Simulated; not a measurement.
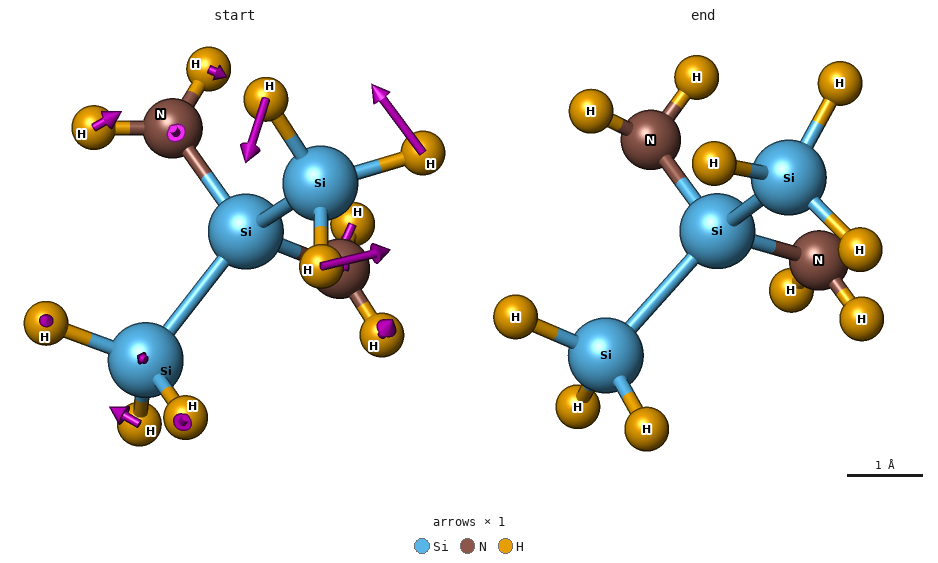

The structure of Si3N2H10 before (left) and after (right) a relaxation, at one scale. The purple arrows give the displacements, at their true length.

The picture is a ball-and-stick view, seen from a free direction.

The run prepares the start of a later molecular dynamics calculation, from a guessed geometry.

Method: RKS PBE0-D4/STO-3G.

The input:
```yaml
crystal:
  periodic: [false, false, false]
  atoms:
    - { symbol: Si, position_ang: [0.0, 0.0, 0.0] }
    - { symbol: "N", position_ang: [0.0, 0.0, 1.82] }
    - { symbol: H, position_ang: [-0.877, -0.2713, 2.35] }
    - { symbol: H, position_ang: [0.877, 0.2713, 2.35] }
    - { symbol: Si, position_ang: [2.0935, 0.0, -0.7393] }
    - { symbol: H, position_ang: [2.5508, -1.3762, -0.9079] }
    - { symbol: H, position_ang: [2.1573, 0.6939, -2.0222] }
    - { symbol: H, position_ang: [2.951, 0.6823, 0.2255] }
    - { symbol: Si, position_ang: [-1.0456, 1.8115, -0.7393] }
    - { symbol: H, position_ang: [-2.4302, 1.478, -1.0607] }
    - { symbol: H, position_ang: [-1.0215, 2.8436, 0.2931] }
    - { symbol: H, position_ang: [-0.3743, 2.3069, -1.9374] }
    - { symbol: "N", position_ang: [-0.8572, -1.4851, -0.6061] }
    - { symbol: H, position_ang: [-1.3922, -2.1014, 0.0704] }
    - { symbol: H, position_ang: [-0.8219, -1.7344, -1.6357] }
basis:
  gaussian: { orbitals: STO-3G }
hamiltonian:
  xc: pbe0
  dispersion: d4
relax:
  f_tol: 0.02
  max_steps: 40
```

Launched with:
```bash
dft run input.yaml --threads 1 --pin off --max-ram 2048MiB --backend cpu --events-out ev --progress --plain --runs-dir out
```

Question: Summarise the run.

Answer: The atom that moves furthest after the best rigid fit is H10 (1.17 Å). By element the largest moves are H 1.17 Å, N 0.38 Å, Si 0.16 Å. Among the contacts that change: Si1–Si5 2.220 → 2.266 Å, Si1–N13 1.819 → 1.783 Å, Si5–H6 1.460 → 1.444 Å, N13–H14 1.060 → 1.048 Å. Among the angles between lasting bonds that change: H3–N2–H4 120.0° → 103.7°, Si1–N13–H14 120.0° → 109.5°, Si1–N2–H3 120.0° → 109.5°. Among other motions, groups turn about Si1–Si9 by about 50°. After 27 accepted moves (30 points after the start) the energy has fallen by 0.944 eV. The largest force component goes from 2.1 to 0.0092 eV/Å. The line search rejected the trial steps at points 4, 16, 21 of the run, counted from 0. The forces were under the threshold at step 15 (counted from 0), but the run went on from there. The run took 81 s on 1 thread of Intel(R) Xeon(R) Platinum 8488C (Sapphire Rapids) (shared host), peak memory 0.15 GiB.

Limits of the set-up: STO-3G is a minimal basis, so the numbers are rough.
